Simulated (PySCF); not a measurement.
C₃H₈O₂Si

Input file:

```
{"job": {"kind": "nmr", "xc": "PBE0", "basis": "pcSseg-1"}, "charge": 0, "multiplicity": 1}
C     -2.030169     0.131004     0.355633
C     -1.362181    -0.363434    -0.890686
O     -1.950600    -0.770735    -1.859468
C      0.162042    -0.320728    -0.868124
O      0.665372     0.168822     0.330779
Si     2.209607     0.319727     0.810545
H     -1.701428    -0.473082     1.198893
H     -3.110395     0.081657     0.253009
H     -1.712235     1.153596     0.547428
H      0.529431    -1.337015    -1.062790
H      0.491137     0.303946    -1.709555
H      2.868611    -0.987577     0.875748
H      1.970259     0.926252     2.108517
H      2.969871     1.167094    -0.112095
```

Launched as:

```sh
OMP_NUM_THREADS=1 python probes_run.py task.json out
```

Geometry: GFN2-xTB.

Computed with PBE0/pcSseg-1, SCF density, gas phase, non-relativistic (PySCF).

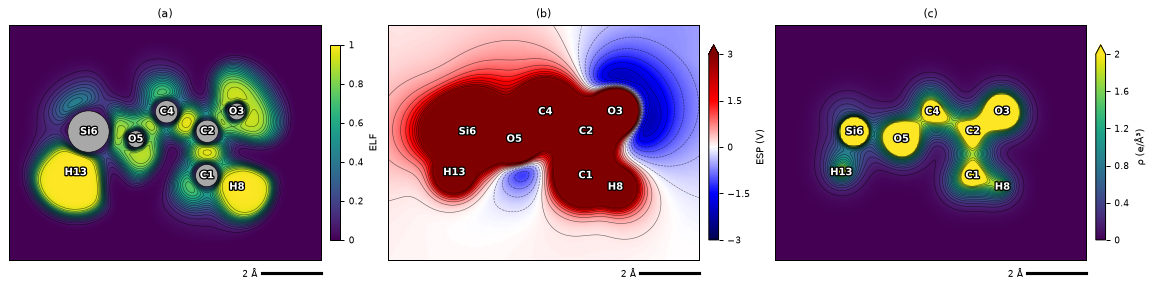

Figure 1. (a) ELF; (b) molecular electrostatic potential; (c) total electron density on the plane of atoms C4, O5 and Si6. Grey discs cover the atomic cores in the ELF map.

Describe what can be read from this map.

Answer.
- The section cuts through C, O, Si and H sites.
- C–O (1.20 Å): ρ is about 3.3 e/Å³ halfway; the ELF peaks at about 0.85 between the atoms; a short, multiple covalent bond.
- C–C (1.50 Å): the density is about 1.8 e/Å³ at the midpoint; the ELF peaks at about 0.95 between the atoms, as expected for a covalent bond.
- Si–O (1.62 Å): the density is about 1.2 e/Å³ at the midpoint; the ELF peaks at about 0.85 between the atoms; a short, strongly polar bond.
- C–H (1.09 Å): the density is about 2 e/Å³ at the midpoint; the ELF climbs to about 1 towards the hydrogen, as it does in any bond to H; an ordinary covalent bond to hydrogen.
- C–O (1.39 Å): ρ at the midpoint is about 2.1 e/Å³, with its minimum of 1.8 e/Å³ about 0.5 Å from C; the ELF peaks at about 0.90 between the atoms, as expected for a polar covalent bond.
- The ELF also peaks beside O5 and O3, away from the bonds: lone-pair regions.
- In this plane, outside the dense part of the molecule, the potential is most negative (−2.1 V) near O3.

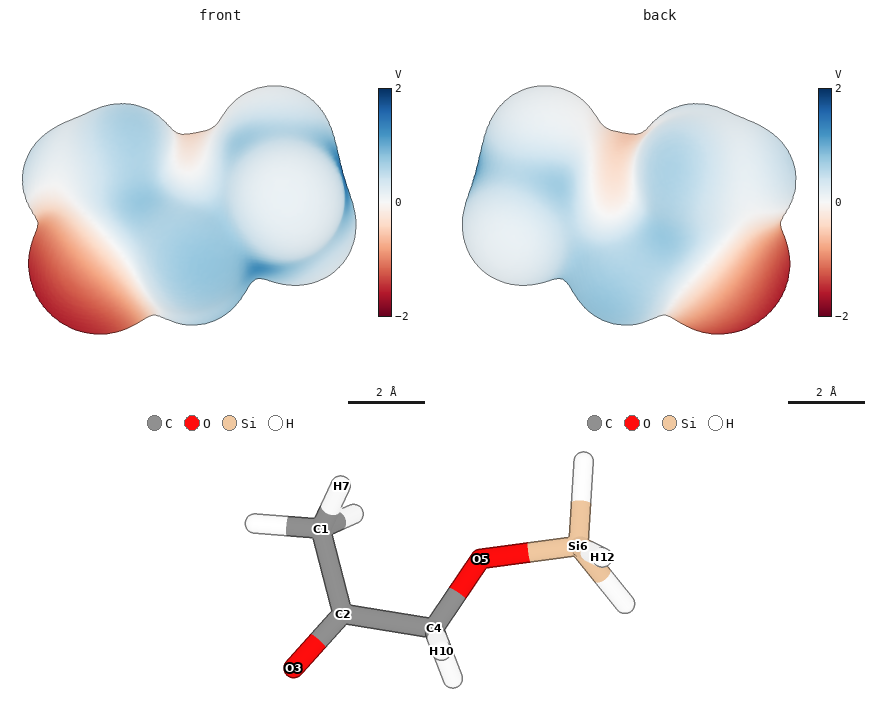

Figure 2. The molecular electrostatic potential painted on the density surface at 0.001 e/bohr³, seen from the front and from behind; the colour scale runs from red (negative) to blue (positive). The bare structure is drawn below in the same view.

Where is the surface potential most negative and most positive?

Answer. The most negative region (about −1.6 V, or −37 kcal/mol for a unit charge) lies over O3, the most positive (about +1.4 V, or +32 kcal/mol for a unit charge) over Si6. O3 is a likely acceptor of a hydrogen bond.

How polar is the molecule by this calculation?

Answer. Its dipole moment is 2.63 D.

Timing: the PBE0/pcSseg-1 NMR shielding run behind this (14 atoms in its input) took 40 s on one thread of Arm Neoverse N1, with a peak memory of 0.7 GiB. The host was shared, so the time is rough.
